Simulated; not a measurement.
## How WS2 (Tungstenite) absorbs and reflects light

What colour and refractive index does WS2 (Tungstenite) have at this level of theory? The cell comes from an older database entry, whose edges can differ from later determinations, mostly by under a per cent.

Program: an electronic-structure code. Level of theory: DFT, PBE, plane-wave PAW, default files, scalar-relativistic, independent-particle optical response without local fields. Results are calculated unless marked as measured.

The database entry behind the starting cell differs from later determinations by our own check (an axis about 1.4 % long against later determinations), so it need not match the best structure at ambient conditions.

## 1. Set-up

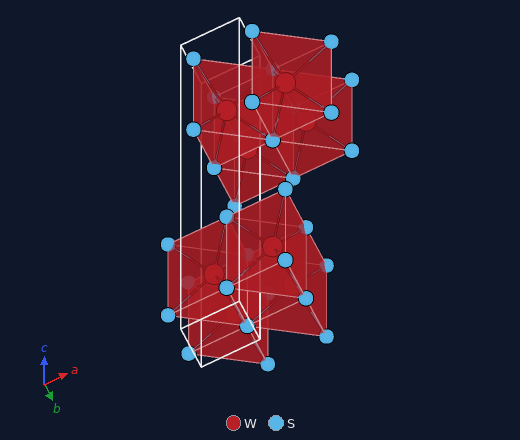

The starting structure, seen from a free direction (tungsten red, sulfur blue). 2×2×1 cells are drawn. Some periodic images of atoms are drawn too.

## 2. Ground state and bands

The self-consistent density comes first; it also tells whether there is a gap, which decides the occupations and the need for a Drude term.

This step: DFT, PBE, plane-wave PAW, default files, scalar-relativistic, ground state.

File input.yaml:

```yaml
crystal:
  lattice:
    - [3.18, 0.0, 0.0]
    - [-1.59, 2.753960784, 0.0]
    - [0.0, 0.0, 12.5]
  atoms:
    - { symbol: W, position: [0.6666666667, 0.3333333333, 0.75] }
    - { symbol: W, position: [0.3333333333, 0.6666666667, 0.25] }
    - { symbol: S, position: [0.6666666667, 0.3333333333, 0.375] }
    - { symbol: S, position: [0.3333333333, 0.6666666667, 0.875] }
    - { symbol: S, position: [0.6666666667, 0.3333333333, 0.125] }
    - { symbol: S, position: [0.3333333333, 0.6666666667, 0.625] }
kpoints:
  mp_grid: { grid: [8, 8, 2] }
  band_path:
    path:
      - [[0.0, 0.0, 0.0], [0.5, 0.0, 0.0], [0.33333333, 0.33333333, 0.0], [0.0, 0.0, 0.0], [0.0, 0.0, 0.5], [0.5, 0.0, 0.5], [0.33333333, 0.33333333, 0.5], [0.0, 0.0, 0.5]]
      - [[0.5, 0.0, 0.5], [0.5, 0.0, 0.0]]
      - [[0.33333333, 0.33333333, 0.0], [0.33333333, 0.33333333, 0.5]]
    npoints: 6
scf:
  occupations: { method: fermi_dirac, width: 0.05 }
  n_extra_bands: 10
hamiltonian:
  xc: pbe
  pseudopotentials: { kind: paw }
output:
  forces: true
  stress: true
  populations: true
  write_bands: true
  write_density: true
  write_potential: true
  elf: true
  volumetric_format: npy
```

Command:

```console
$ dft run input.yaml --threads 4 --pin off --max-ram 8192MiB --backend cpu --events-out ev --progress --plain --runs-dir out
```

Numbers of over 12 decimals in the logs are rounded to 6 here.

Log:

```text
scf.n_extra_bands = 10 over 26 filled bands (N_el = 52.0): the run solves 36 bands
Engine: dft, aarch64-unknown-linux-gnu
Pseudopotentials: kind: paw
Pseudopotential: W, paw, valence charge 14, recommended cutoff 420 eV (normal), W.paw
Pseudopotential: S, paw, valence charge 6, recommended cutoff 420 eV (normal), S.paw
Functional definition: PBE
  parameter kappa = 0.804
  parameter beta = 0.066725
  exchange = pbe_x(kappa = kappa, mu = beta*pi^2/3)
  correlation = pbe_c(beta = beta)
Crystal: 6 atoms, lattice volume = 109.470 Å³
Basis set: ecut = 420 eV, 2129 PW (Γ), exchange–correlation on 48×48×180 points (8 copies of the dense FFT grid, shifted against one another)
Bands: 36, of which v1, the nominal top of the filled ones, is band 26 counted from 1 (25 counted from 0)
Symmetry: 24 space group operations
Space group: P63/mmc (ITA 194), of the structure as read, at distance tolerance 4.8e-5 Å
k-points: 20 of 128
Non-local potential: W, projectors of the file, l = 0: 3, l = 1: 2, l = 2: 2, l = 3: 1
Non-local potential: S, projectors of the file, l = 0: 2, l = 1: 2, l = 2: 2
PAW form: soft (Blöchl's): semilocal exchange-correlation on the pseudo side does not see the compensation charge
PAW one-centre angular grid: W, 590 points (default); XC on 64 Gauss nodes
PAW one-centre angular grid: S, 110 points (default); XC on 64 Gauss nodes
Initial density: superposition of atomic densities (neutral atoms: chi_scale 0, normalization atom), corrected by the library's trained network
Initial wavefunctions: pseudopotential atomic-orbital guess
Functional: x = pbe(κ = 0.804, μ = 0.219515), c = pbe(β = 0.066725)
SCF iter   1: F=—  HF=-24382.790560 eV  |F-HF|=—  |Δ(HF+E_count)|=         —  Δρ=5.05e-3  dr2=1.46e-2  ethr=1.77e-3  ⟨swp⟩=6.7  Hψ=3414  notcnv=0  defer=1
preconditioner: auto → Resta (q_TF=auto, 2.410 Å⁻¹)  ε∞=6.1  [insulator: Δε(μ)=1.181 eV  Ē_g=9.420 eV  σ=0.050 eV  W_gap=1.00  n_scr=26 (ndim 8)  ℏωp=21.3 eV  f_vac=0.025  D(μ)=0.00/eV (n_scr^D=0)  ε∞_Penn≈6.1]
SCF iter   2: F=—  HF=-24382.795148 eV  |F-HF|=—  |Δ(HF+E_count)|=   4.59e-3  Δρ=2.70e-3  dr2=2.01e-3  ethr=2.81e-5  ⟨swp⟩=2.1  Hψ=1107  notcnv=0  defer=21
SCF iter   3: F=—  HF=-24382.798973 eV  |F-HF|=—  |Δ(HF+E_count)|=   3.82e-3  Δρ=1.12e-3  dr2=4.01e-4  ethr=3.87e-6  ⟨swp⟩=2.4  Hψ=994  notcnv=0  defer=21
SCF iter   4: F=—  HF=-24382.799810 eV  |F-HF|=—  |Δ(HF+E_count)|=   8.37e-4  Δρ=6.66e-5  dr2=8.32e-6  ethr=7.72e-7  ⟨swp⟩=2.0  Hψ=996  notcnv=0  defer=21
SCF iter   5: F=—  HF=-24382.799822 eV  |F-HF|=—  |Δ(HF+E_count)|=   1.16e-5  Δρ=1.81e-5  dr2=5.82e-7  ethr=1.60e-8  ⟨swp⟩=2.1  Hψ=972  notcnv=0  defer=21
SCF iter   6: F=-24382.799822 eV  HF=-24382.799822 eV  |F-HF|=5.22e-9  |Δ(HF+E_count)|=   3.25e-8  Δρ=6.36e-6  dr2=6.01e-8  ethr=1.92e-10  ⟨swp⟩=14.4  Hψ=5204  notcnv=0
SCF 1 converged in 6 iterations: F = -24382.799822 eV  dr2 = 6.01e-8
  greatest PAW one-centre occupation: 1.000 electrons in one spin orbital (limit 2), on the W atom at site 1 (counted from 0), in its partial waves of l = 0
NSCF: frozen V_eff on 57 k-points
SCF converged after 6 iterations
Free energy (F): -24382.799822 eV
Harris-Foulkes:  -24382.799822 eV  (|F-HF|=5.22e-9)
Internal energy: -24382.799821 eV  (E = F + TS)
E sigma→0 (E₀):  -24382.799822 eV
Entropy (-TS):   -0.000001 eV (-0.000 meV/atom)
Fermi energy:    11.794182 eV
--- Per-component energies (eV) ---
  E_band       = -396.023601
  E_kinetic    = 1332.610420
  E_local      = -3640.450991  (includes V_loc(G=0)·N_el)
  E_nonlocal   = 114.704650
  E_hartree    = 1448.736130
  E_xc         = -924.383432
  E_vxc        = -830.174653  (∫ρ·V_xc dr)
  E_paw        = -19526.253363  (= ΣΔE_a)
  E_vpaw       = -270.179381  (= ΣTr[D̂ρ^β])
  E_aug_tail   = -0.000119  (compensation charges beyond the density's cutoff)
  E_ewald      = -3187.763116
  E_smearing   = -0.000001  (= −TS)
  E_closure    = 0.000000  (closes the sum)
  Σ components = -24382.799822   (vs F -24382.799822, Δ=0.00e0)
--- Forces (eV/Å), atoms counted from 1 ---
  atom   1  W      0.00000000    -0.00000000    -0.00000000
  atom   2  W     -0.00000000     0.00000000     0.00000000
  atom   3  S      0.00000000    -0.00000000     0.12957680
  atom   4  S     -0.00000000     0.00000000     0.12957680
  atom   5  S      0.00000000    -0.00000000    -0.12957680
  atom   6  S     -0.00000000     0.00000000    -0.12957680
  max |Σ_I F_I| component: 5.55e-17 eV/Å
--- Stress (GPa, compression-positive) ---
        1.663643       0.000000      -0.000000
        0.000000       1.663643      -0.000000
       -0.000000      -0.000000       3.508480
  P = ⅓ Tr σ = 2.2786 GPa (22.786 kbar)
--- Band table (eV; the first three rows and the last of 20) ---
  k-point 0: bands = [... 22 lower, 8.9991, 9.6947, 10.1736, 11.2656, 13.5106, 13.5106, 13.5185, 13.5185, ... 6 higher]
  k-point 1: bands = [... 22 lower, 8.9779, 8.9779, 10.9618, 10.9618, 13.5075, 13.5075, 13.5075, 13.5075, ... 6 higher]
  k-point 2: bands = [... 22 lower, 9.0181, 9.8758, 10.1580, 10.7890, 13.1084, 13.3548, 13.3813, 13.5075, ... 6 higher]
  k-point 19: bands = [... 22 lower, 8.3340, 8.3340, 10.4282, 10.4282, 12.7087, 12.7087, 14.0020, 14.0020, ... 6 higher]
--- Löwdin populations: 6 sites ---
  site symbol       q [e]
     0      W     13.5340
     1      W     13.5340
     2      S      6.1152
     3      S      6.1152
     4      S      6.1152
     5      S      6.1152
  spilling = 0.009058 (of n_electrons = 52.000000)
```

Wall time 3.5 s (4 threads of Arm Neoverse V1, shared host); peak memory 0.45 GiB; 12 s of CPU time.

In the SCF lines HF is the Harris–Foulkes energy and dr2 the Hartree energy of the density residual, in eV; the loop may stop once dr2 is under the threshold and the program's other checks hold. Hψ counts applications of the Hamiltonian.

Read-outs, printed or worked out from the files:

- free energy: -24382.7998 eV
- Fermi energy: 11.79 eV
- gap by band count: 1.189 eV
- electrons: 52
- symmetry operations: 24
- pressure: 2.279 GPa
- volume: 109.5 Å³
- gap on the path: 1.046 eV
- least direct gap on the path: 1.739 eV

There is a gap, 1.05 eV on the path, so no carriers' term is needed. The cell is left with a pressure of 2.3 GPa and forces up to 0.13 eV/Å, as it stands unrelaxed at this level.

Electronic bands along the path, in eV, zero at the Fermi level; v1 is the highest filled band, c1 the lowest empty one:

| point | v4 | v3 | v2 | v1 | c1 | c2 | c3 | c4 |
| --- | --- | --- | --- | --- | --- | --- | --- | --- |
| Γ | -2.79 | -2.10 | -1.62 | -0.53 | 1.72 | 1.72 | 1.72 | 1.72 |
| M | -2.54 | -2.38 | -2.19 | -2.03 | 1.67 | 1.71 | 2.03 | 2.25 |
| K | -3.43 | -3.43 | -1.26 | -1.10 | 0.64 | 0.64 | 1.66 | 2.73 |
| Γ | -2.79 | -2.10 | -1.62 | -0.53 | 1.72 | 1.72 | 1.72 | 1.72 |
| A | -2.82 | -2.82 | -0.83 | -0.83 | 1.71 | 1.71 | 1.71 | 1.71 |
| L | -2.46 | -2.46 | -2.10 | -2.10 | 1.69 | 1.69 | 2.15 | 2.15 |
| H | -3.56 | -3.56 | -1.19 | -1.19 | 0.64 | 0.64 | 2.12 | 2.12 |
| A | -2.82 | -2.82 | -0.83 | -0.83 | 1.71 | 1.71 | 1.71 | 1.71 |
| jump to L | -2.46 | -2.46 | -2.10 | -2.10 | 1.69 | 1.69 | 2.15 | 2.15 |
| M | -2.54 | -2.38 | -2.19 | -2.03 | 1.67 | 1.71 | 2.03 | 2.25 |
| jump to K | -3.43 | -3.43 | -1.26 | -1.10 | 0.64 | 0.64 | 1.66 | 2.73 |
| H | -3.56 | -3.56 | -1.19 | -1.19 | 0.64 | 0.64 | 2.12 | 2.12 |

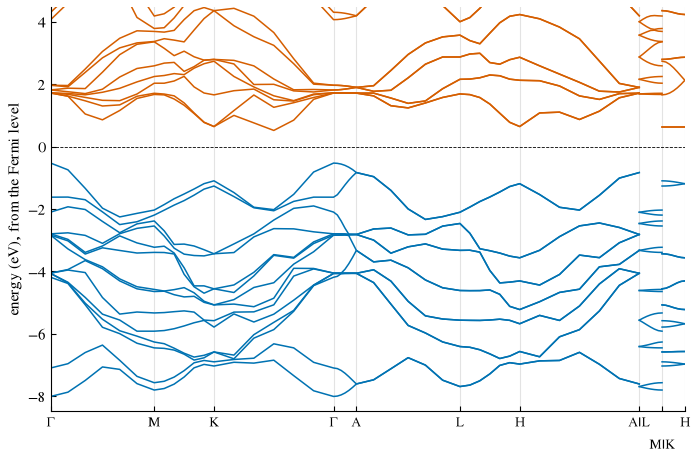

Electronic bands along the path; lines of filled and empty bands in two colours.

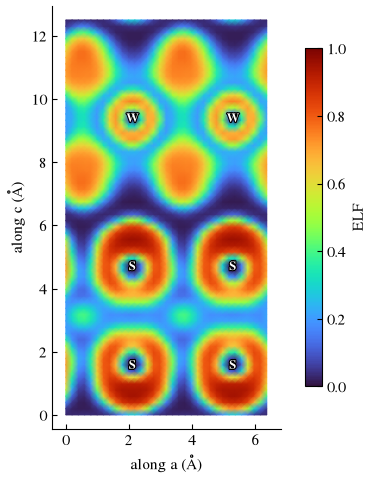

ELF in the ac plane at fractional y = 0.333, with atoms of W and S within 0.2 Å of it. It is the smooth field of the valence electrons, not physical close to the nuclei.

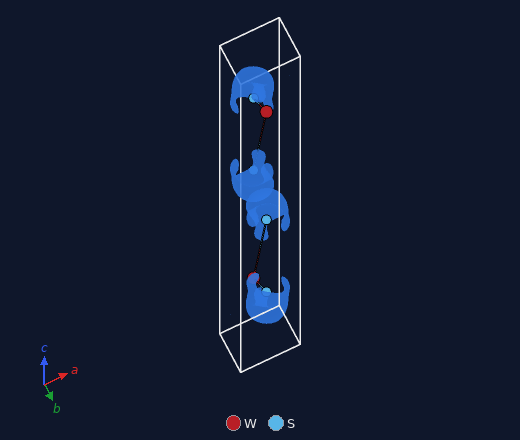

Surface of ELF = 0.85.

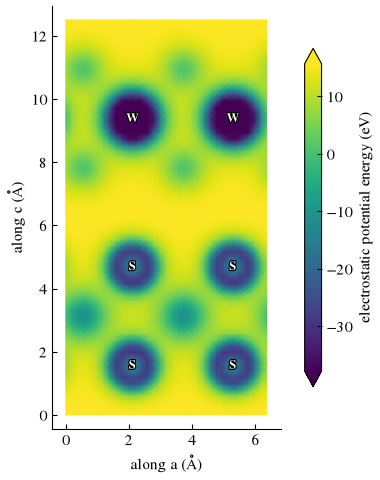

Electrostatic potential energy in the ac plane at fractional y = 0.333, with atoms of W and S within 0.2 Å of it. With pseudopotentials it is smooth inside the atoms' cores, unlike the true potential.

[end of part 1 of 2]

[Logs are printed without paths, hosts, clocks, repeated set-up lines and the standing remarks that a program may print on its own settings, such as how far it seeks lower states.]

[Hosts, paths, dates, database ids (printed as entryN), source tags and the programs' standing remarks are cut or masked in the printed files.]
